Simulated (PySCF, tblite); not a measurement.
# GaH₆NO₃Si, a small molecule taken as a stand-in for a surface group (gallium hydroxide): NMR shifts, core binding energies and electronic excitations, part 2 of 2

tblite 0.8.0 and PySCF 2.14.0. Atoms count from 0, parts from 1.

## 5. Core-electron binding energies: SCAN, X2C

What the job is given:

```
{"job": {"kind": "xps", "holes": 5}, "charge": 0, "multiplicity": 1}
O      2.269307     0.969571     0.029793
Ga     0.754611     0.264583     0.678057
O      0.076294     0.866662     2.218498
O      0.407366    -1.520924     0.208716
Si    -0.874474    -1.296940    -0.773077
N     -0.907491     0.526166    -0.635198
H      2.845957     0.306184    -0.362320
H      0.729642     1.307123     2.770024
H     -0.662344    -1.637186    -2.208847
H     -2.178387    -1.830691    -0.292175
H     -1.694318     0.947392    -0.139678
H     -0.728215     1.072074    -1.477789
```

Level: delta-SCF UKS SCAN, pcX-2 on the ionised atom, pcseg-1 elsewhere, spin-free X2C.

What it wrote:

```text
ground state, core basis on atom 0 (O), 162 functions
  cycle   1  E = -2513.63433245  |g| = 1.37e+00
  cycle   2  E = -2512.21680590  |g| = 2.92e+00
  cycle   3  E = -2513.97320379  |g| = 3.00e-01
  cycle   4  E = -2513.98367367  |g| = 2.16e-01
  cycle   5  E = -2513.99304426  |g| = 4.96e-02
  cycle   6  E = -2513.99346171  |g| = 2.18e-02
  cycle   7  E = -2513.99355366  |g| = 4.60e-03
  cycle   8  E = -2513.99355719  |g| = 3.17e-03
  cycle   9  E = -2513.99355847  |g| = 5.58e-04
  cycle  10  E = -2513.99355715  |g| = 9.11e-05
  E(ground) = -2514.29322083 Eh
hole in O 1s of atom 0
  cycle   1  E = -2493.41416965  |g| = 2.22e+00
  cycle   2  E = -2491.95958699  |g| = 2.53e+00
  cycle   3  E = -2493.96813464  |g| = 7.95e-01
  cycle   4  E = -2494.03669395  |g| = 7.15e-01
  cycle   5  E = -2494.23084034  |g| = 1.51e-01
  cycle   6  E = -2494.23789523  |g| = 8.15e-02
  cycle   7  E = -2494.24059710  |g| = 2.30e-02
  cycle   8  E = -2494.24074737  |g| = 1.40e-02
  cycle   9  E = -2494.24082887  |g| = 2.97e-03
  cycle  10  E = -2494.24083307  |g| = 7.09e-04
  cycle  11  E = -2494.24083235  |g| = 2.10e-04
  E(ion) = -2494.54264746 Eh   <S^2> = 0.7625   hole on atom = 1.000   binding energy = 537.440 eV
ground state, core basis on atom 2 (O), 162 functions
  cycle   1  E = -2513.99237300  |g| = 1.22e-01
  cycle   2  E = -2513.98777491  |g| = 1.75e-01
  cycle   3  E = -2513.99319475  |g| = 4.84e-02
  cycle   4  E = -2513.99361941  |g| = 1.05e-02
  cycle   5  E = -2513.99363509  |g| = 2.93e-03
  cycle   6  E = -2513.99363769  |g| = 5.29e-04
  cycle   7  E = -2513.99363633  |g| = 2.05e-04
  E(ground) = -2514.29331855 Eh
hole in O 1s of atom 2
  cycle   1  E = -2493.41606191  |g| = 2.22e+00
  cycle   2  E = -2492.21969342  |g| = 2.42e+00
  cycle   3  E = -2494.01621567  |g| = 7.35e-01
  cycle   4  E = -2494.07715076  |g| = 6.43e-01
  cycle   5  E = -2494.23075487  |g| = 1.56e-01
  cycle   6  E = -2494.23743949  |g| = 9.21e-02
  cycle   7  E = -2494.24082910  |g| = 2.22e-02
  cycle   8  E = -2494.24097618  |g| = 1.30e-02
  cycle   9  E = -2494.24104747  |g| = 2.96e-03
  cycle  10  E = -2494.24105069  |g| = 8.55e-04
  cycle  11  E = -2494.24105242  |g| = 2.07e-04
  E(ion) = -2494.54234689 Eh   <S^2> = 0.7625   hole on atom = 1.000   binding energy = 537.451 eV
ground state, core basis on atom 3 (O), 162 functions
  cycle   1  E = -2513.99520747  |g| = 1.32e-01
  cycle   2  E = -2513.98830885  |g| = 2.14e-01
  cycle   3  E = -2513.99651219  |g| = 4.79e-02
  cycle   4  E = -2513.99684740  |g| = 2.11e-02
  cycle   5  E = -2513.99693052  |g| = 4.06e-03
  cycle   6  E = -2513.99693587  |g| = 8.63e-04
  cycle   7  E = -2513.99693551  |g| = 2.79e-04
  E(ground) = -2514.29491602 Eh
hole in O 1s of atom 3
  cycle   1  E = -2493.42098770  |g| = 2.23e+00
  cycle   2  E = -2492.83936433  |g| = 2.29e+00
  cycle   3  E = -2494.15964299  |g| = 5.46e-01
  cycle   4  E = -2494.15827323  |g| = 5.17e-01
  cycle   5  E = -2494.26353989  |g| = 8.62e-02
  cycle   6  E = -2494.26511354  |g| = 5.92e-02
  cycle   7  E = -2494.26657706  |g| = 1.24e-02
  cycle   8  E = -2494.26661070  |g| = 8.25e-03
  cycle   9  E = -2494.26664326  |g| = 1.05e-03
  cycle  10  E = -2494.26664213  |g| = 2.76e-04
  E(ion) = -2494.56579914 Eh   <S^2> = 0.7639   hole on atom = 1.000   binding energy = 536.857 eV
ground state, core basis on atom 4 (Si), 173 functions
  cycle   1  E = -2514.06561226  |g| = 3.08e-01
  cycle   2  E = -2514.05758557  |g| = 2.34e-01
  cycle   3  E = -2514.05724768  |g| = 2.32e-01
  cycle   4  E = -2514.06779050  |g| = 2.39e-02
  cycle   5  E = -2514.06788406  |g| = 8.04e-03
  cycle   6  E = -2514.06789958  |g| = 1.57e-03
  cycle   7  E = -2514.06789765  |g| = 8.05e-04
  cycle   8  E = -2514.06789579  |g| = 2.68e-04
  E(ground) = -2514.32795161 Eh
hole in Si 2p of atom 4
  cycle   1  E = -2509.76282413  |g| = 1.24e+00
  cycle   2  E = -2507.91366414  |g| = 1.78e+00
  cycle   3  E = -2509.62543467  |g| = 9.85e-01
  cycle   4  E = -2510.04153688  |g| = 2.25e-01
  cycle   5  E = -2510.06590868  |g| = 1.78e-01
  cycle   6  E = -2510.07689396  |g| = 7.91e-02
  cycle   7  E = -2510.07911367  |g| = 2.87e-02
  cycle   8  E = -2510.07944172  |g| = 9.17e-03
  cycle   9  E = -2510.07947396  |g| = 2.15e-03
  cycle  10  E = -2510.07947529  |g| = 6.81e-04
  cycle  11  E = -2510.07947472  |g| = 4.62e-04
  E(ion) = -2510.35067792 Eh   <S^2> = 0.7518   hole on atom = 1.003   binding energy = 108.227 eV
  2p3/2 = 107.974 eV   2p1/2 = 108.600 eV
ground state, core basis on atom 5 (N), 162 functions
  cycle   1  E = -2513.97653023  |g| = 7.71e-02
  cycle   2  E = -2513.97640161  |g| = 3.94e-02
  cycle   3  E = -2513.97623633  |g| = 5.00e-02
  cycle   4  E = -2513.97671099  |g| = 8.65e-03
  cycle   5  E = -2513.97672876  |g| = 2.11e-03
  cycle   6  E = -2513.97672972  |g| = 3.42e-04
  E(ground) = -2514.27656430 Eh
hole in N 1s of atom 5
  cycle   1  E = -2498.34736716  |g| = 1.86e+00
  cycle   2  E = -2495.34796430  |g| = 2.90e+00
  cycle   3  E = -2498.66672193  |g| = 9.47e-01
  cycle   4  E = -2498.93883400  |g| = 5.48e-01
  cycle   5  E = -2499.04492760  |g| = 1.31e-01
  cycle   6  E = -2499.04869328  |g| = 9.80e-02
  cycle   7  E = -2499.05249783  |g| = 1.52e-02
  cycle   8  E = -2499.05259284  |g| = 6.16e-03
  cycle   9  E = -2499.05260316  |g| = 3.95e-03
  cycle  10  E = -2499.05261420  |g| = 1.74e-03
  cycle  11  E = -2499.05261496  |g| = 2.56e-04
  E(ion) = -2499.35130904 Eh   <S^2> = 0.7654   hole on atom = 1.000   binding energy = 406.137 eV
```

Wall time 73 s (1 thread of Arm Neoverse N1, shared host); peak memory 0.63 GiB.

The holes in one table. −ε is the ground-state orbital energy:

```csv
hole,stands for,environment,ΔSCF (eV; 2p as the shell's mean),−ε (eV),⟨S²⟩
O1s on O0,O0,"oxygen bonded to Ga, H",537.44,516.0,0.763
O1s on O2,O2,"oxygen bonded to Ga, H",537.45,515.9,0.762
O1s on O3,O3,"oxygen bonded to Ga, Si",536.86,515.9,0.764
Si2p on Si4,Si4,,108.18,97.2,0.752
N1s on N5,N5,,406.14,387.1,0.765
```

With the spin-orbit splitting: Si4 2p3/2 107.97, 2p1/2 108.60 eV. The table gives each 2p level as the mean over the whole 2p shell (two parts 2p3/2, one part 2p1/2), which differs a little from the single hole in the log.

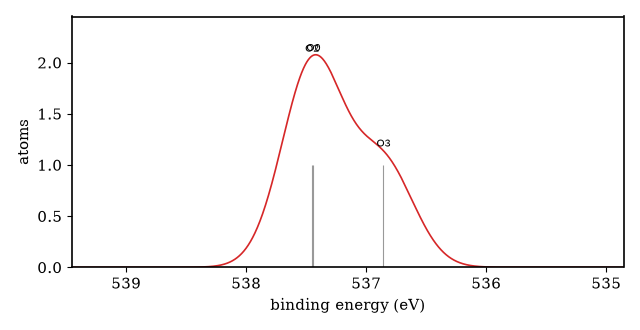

The O1s photoelectron lines, weighted by the number of atoms. Lines are broadened to a width of 0.60 eV (Gaussian).

## 6. Ultraviolet spectrum: CAM-B3LYP/def2-SVPD

Settings changed since step 5:

```diff
@@ -1,2 +1,2 @@
-{"job": {"kind": "xps", "holes": 5}, "charge": 0, "multiplicity": 1}
+{"job": {"kind": "uv", "xc": "CAM-B3LYP", "basis": "def2-SVPD", "nstates": 6, "ntriplets": 2, "ip": true}, "charge": 0, "multiplicity": 1}
 O      2.269307     0.969571     0.029793
```

Method: TDDFT CAM-B3LYP/def2-SVPD, vertical, gas phase, core orbitals frozen in the response.

What it wrote:

```text
coarse grid: 49320 points
cycle   1  E = -2497.7259118413  dE =  1.034e-01  |g| = 1.343e+00  |ddm| = 4.931e+00
cycle   2  E = -2497.3336335223  dE =  3.923e-01  |g| = 2.007e+00  |ddm| = 4.309e+00
cycle   3  E = -2498.0596255777  dE = -7.260e-01  |g| = 1.217e-01  |ddm| = 2.537e+00
cycle   4  E = -2498.0612003936  dE = -1.575e-03  |g| = 8.685e-02  |ddm| = 2.397e-01
cycle   5  E = -2498.0625769429  dE = -1.377e-03  |g| = 1.314e-02  |ddm| = 9.730e-02
cycle   6  E = -2498.0626041957  dE = -2.725e-05  |g| = 6.210e-03  |ddm| = 2.232e-02
cycle   7  E = -2498.0626118031  dE = -7.607e-06  |g| = 8.251e-04  |ddm| = 7.831e-03
final grid: 102064 points
cycle   8  E = -2498.0626677057  dE = -9.589e-08  |g| = 9.200e-04  |ddm| = 4.651e-03
cycle   9  E = -2498.0626675855  dE =  1.202e-07  |g| = 1.241e-03  |ddm| = 2.100e-03
cycle  10  E = -2498.0626678784  dE = -2.929e-07  |g| = 8.838e-05  |ddm| = 1.173e-03
cycle  11  E = -2498.0626678799  dE = -1.500e-09  |g| = 3.293e-05  |ddm| = 1.170e-04
cycle  12  E = -2498.0626678802  dE = -3.192e-10  |g| = 9.573e-06  |ddm| = 7.960e-05
converged SCF energy = -2498.0626678802

Static polarisability (au): isotropic 67.752, principal 60.176 66.496 76.586

Singlet excitations
state   eV       nm        f      main configurations
  1   6.8429    181.2   0.04046   H-2->L 0.37, H-1->L 0.35
  2   6.8950    179.8   0.06043   H->L 0.39, H-1->L 0.25, H-2->L 0.09
  3   7.0969    174.7   0.07038   H->L+1 0.32, H-1->L 0.14, H-2->L 0.14
  4   7.1947    172.3   0.00794   H->L 0.34, H->L+1 0.30, H-2->L 0.14
  5   7.6936    161.2   0.03617   H-3->L 0.50, H->L+2 0.09, H-3->L+1 0.08
  6   7.7387    160.2   0.10699   H-4->L 0.26, H-1->L+1 0.22, H-2->L+1 0.19

Triplet excitations (Tamm-Dancoff, eV): 6.4217 6.4940
Vertical ionisation energy (delta-SCF) = 10.6684 eV
```

Run time: 7.6 min. Hardware: 1 thread of Arm Neoverse N1, shared host; peak memory 1.1 GiB.

The orbitals next to the gap, with their largest atomic shares:

```csv
orbital,eV,atoms
HOMO−3,-10.72,"O0 32 %, O3 31 %, O2 9 %"
HOMO−2,-10.01,"O2 49 %, O0 16 %, O3 16 %"
HOMO−1,-9.98,"O0 59 %, O2 16 %, N5 8 %"
HOMO,-9.86,"O3 43 %, O2 21 %, Si4 11 %"
LUMO,0.13,"Ga1 47 %, Si4 8 %, O0 7 %"
LUMO+1,0.66,"Si4 23 %, Ga1 14 %, O3 10 %"
LUMO+2,1.40,"Si4 37 %, H8 11 %, H9 9 %"
```

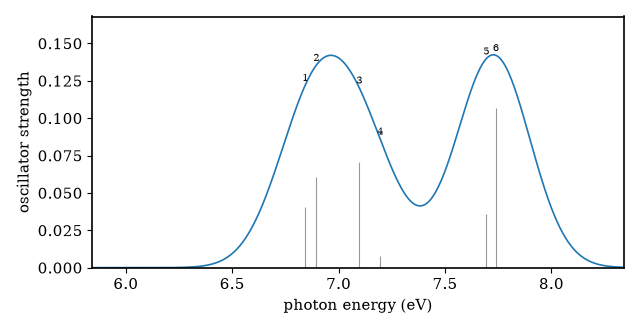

Absorption spectrum from the 6 singlet states computed; above the last one it falls off for lack of states. Lines are broadened to a width of 0.40 eV (Gaussian).

Ground-state properties from the same run:

```csv
property,computed
dipole moment (D),3.43
polarisability (Å³),10.04
HOMO–LUMO gap (eV),10.00
−ε(HOMO) (eV),9.86
```

## 7. Results

The summary covers parts 1 to 2.

```
                                 quantity                                   value
                              point group                                      C1
     rotational constants (main isotopes)                    3.44, 1.55, 1.41 GHz
    ¹H shifts against TMS (PBE0/pcSseg-1)  5.20, 5.12, 2.51, 2.29, 0.79, 0.61 ppm
   ¹⁷O shifts against H2O (PBE0/pcSseg-1)                   121.4, 25.5, 23.1 ppm
⁷¹Ga shifts against GaH4- (PBE0/pcSseg-1)                                 182 ppm
  ²⁹Si shifts against TMS (PBE0/pcSseg-1)                               -20.8 ppm
   ¹⁵N shifts against NH3 (PBE0/pcSseg-1)                                58.1 ppm
         O1s binding energies, SCAN/pcX-2      O2 537.45, O0 537.44, O3 536.86 eV
        Si2p binding energies, SCAN/pcX-2                           Si4 108.18 eV
         N1s binding energies, SCAN/pcX-2                            N5 406.14 eV
     lowest singlet (CAM-B3LYP/def2-SVPD)             6.84 eV (181 nm), f = 0.040
 brightest single state of those computed             state 6, 7.74 eV, f = 0.107
                           lowest triplet                                 6.42 eV
        vertical ionisation energy (ΔSCF)                                10.67 eV
```

What this shows: On relaxing, metal atoms bound new neighbours (Ga1–N5). Over 12 steps the energy fell by 0.259 eV; of the close pairs, Si4–H8 changed most, 1.429 to 1.491 Å (PBE0/def2-SVP). No frequency check was run at this level, so the end point may be a saddle. At PBE0/pcSseg-1: The largest span, 447 ppm, is at Ga1, where the paramagnetic term is -1115 ppm. O2 (oxygen bonded to Ga, H) binds its O1s electron 0.59 eV more tightly than O3 (oxygen bonded to Ga, Si). The lowest singlet, at 6.84 eV, is HOMO−2→LUMO 0.37, HOMO−1→LUMO 0.35 and is weak; of the 6 states computed, the strongest absorption comes from state 6 at 7.74 eV (the last computed, so partners may be missing). The lowest triplet lies 0.42 eV below the lowest singlet (triplets in Tamm-Dancoff, singlets in full TDDFT). ΔSCF puts the ionisation energy at 10.67 eV, 0.81 eV above −ε(HOMO). Spin-orbit coupling is left out, which matters for shieldings and couplings at and beside the heavy atoms. A capped cluster stands for the solid here, so long-range fields and strain are missing, and bands or shifts of the capping hydrogens have no counterpart in it.
